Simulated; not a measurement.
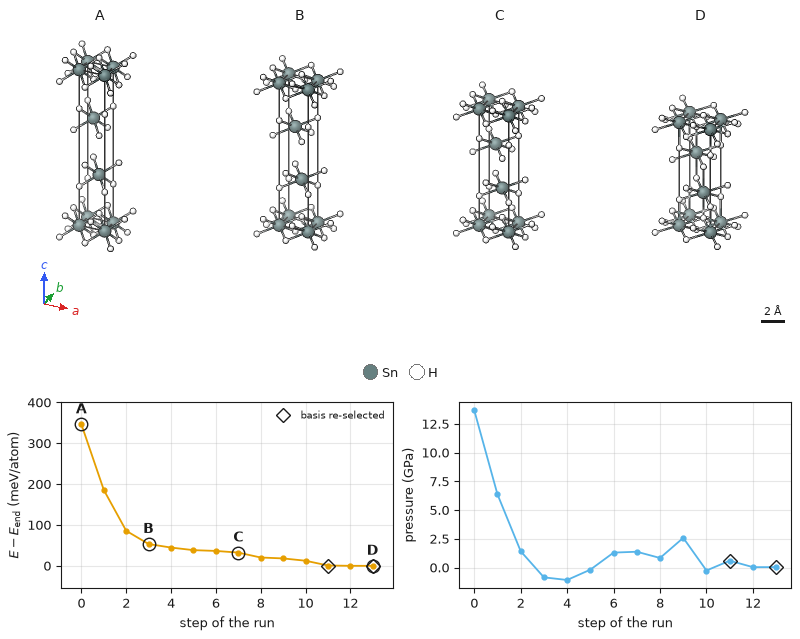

Frames of a relaxation of solid SnH2 (built on the cadmium chloride_166 type) (coarse preliminary run), marked on the history of the run. Style: ball-and-stick. Shown: the conventional cell (3 times the calculation's cell), slightly off an axis. Lengths and directions refer to the drawn axes.

Case: cadmium chloride type (R-3m, No. 166).

Computed with an electronic-structure code, DFT PBE, scalar-relativistic, plane waves, PAW. (plane-wave cutoff 420 eV; k-point mesh 6 × 6 × 6; occupations gaussian; smearing width 0.1 eV; no spin polarisation; cell and atoms relaxed; force threshold 0.04 eV/Å; at most 70 steps)

> Describe the path.

After 11 accepted moves (13 points after the start) the energy has fallen by 346 meV per atom. The largest force component goes from 0.23 to 0.0031 eV/Å. The pressure goes from 13.69 to 0.04 GPa. The SCF was repeated twice at an unchanged geometry on a basis and grid sized afresh for the cell, which shifted the energy by 11.7 meV per atom at most. The largest moves relative to the cell, 0.004 Å, are those of H atoms. Sn stays in place. Cell: a = b 3.105 → 3.786 Å (+21.9 %), c 14.069 → 9.297 Å (−33.9 %). Volume −1.8 %. Some distances before and after: H–Sn 3.517 → 2.320 Å, H–Sn 2.142 → 2.320 Å. The space group, which depends on the tolerance, stays R-3m (No. 166). Energy changes below include the shifts from bases selected anew. From step 0 to 3: H atoms move most (0.17 Å), volume +17.1 %, energy −293 meV per atom. From step 3 to 7: H atoms move most (0.10 Å), volume −14.6 %, energy −20.9 meV per atom. From step 7 to 13: H atoms move most (0.03 Å), volume −1.8 %, energy −32.5 meV per atom.

```
step  E − E(0), meV/atom  largest force component, eV/Å  pressure, GPa  volume, Å³/atom                      note
   0                0.00                         0.2322          13.69           13.055                          
   1             -160.63                         0.4146           6.38           14.204                          
   2             -260.55                         0.2734           1.42           15.124                          
   3             -292.92                         0.0759          -0.85           15.294                          
   4             -301.54                         0.0023          -1.08           14.712                          
   5             -307.86                         0.0380          -0.18           13.909                          
   6             -309.77                         0.0394           1.31           13.155                          
   7             -313.84                         0.0021           1.38           13.056                          
   8             -325.91                         0.0218           0.84           12.666                          
   9             -328.11                         0.1020           2.59           12.163                          
  10             -333.77                         0.0082          -0.25           12.697                          
  11             -345.46                         0.0038           0.60           12.697  same geometry, new basis
  12             -346.21                         0.0030           0.04           12.822                          
  13             -346.29                         0.0031           0.04           12.822  same geometry, new basis
```

Cost: the PBE cell relaxation behind this (3 atoms in its input) took 8.9 s of wall time on one thread of Intel Xeon 6975P-C (Granite Rapids), with a peak memory of 0.35 GiB. Command: `dft run input.yaml --threads 1 --pin off --max-ram 2560MiB --backend cpu --events-out ev --progress --plain --runs-dir out`. The host was shared with other jobs. The program was a development build.
